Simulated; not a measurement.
# The band structure of 1T-SbSBr monolayer

1T-SbSBr monolayer, with a = 3.933 Å in the plane. The bands below were calculated with the PBE functional (a plane-wave cutoff of 420 eV and 12 × 12 × 1 k-points). Zero is the top of the valence band.

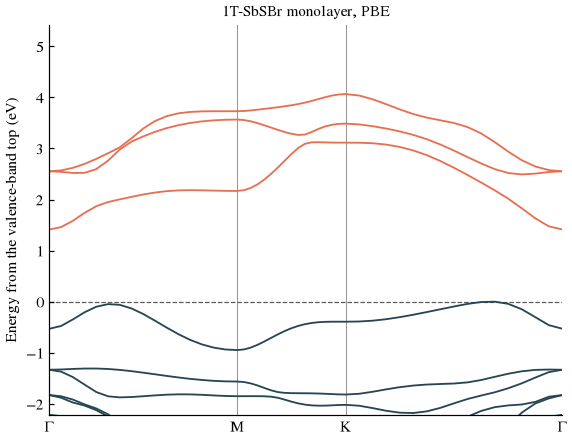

On the lines shown, the highest filled state is between Γ and K (about 31 % of the way from Γ), the lowest empty one at Γ. The gap between them is 1.41 eV and indirect; the smallest vertical gap is 1.93 eV, between Γ and M (about 13 % of the way from Γ). The uppermost valence band stands alone and spans 0.9 eV. PBE as a rule gives too small a gap, so the measured one is probably larger. Spin–orbit coupling is left out.

The run (SCF, bands and DOS, PBE-D3(BJ), SbSBr, 3 atoms, k-mesh 12×12×1, cutoff 420 eV) took 9.2 s on 2 threads of Arm Neoverse V2, shared host.
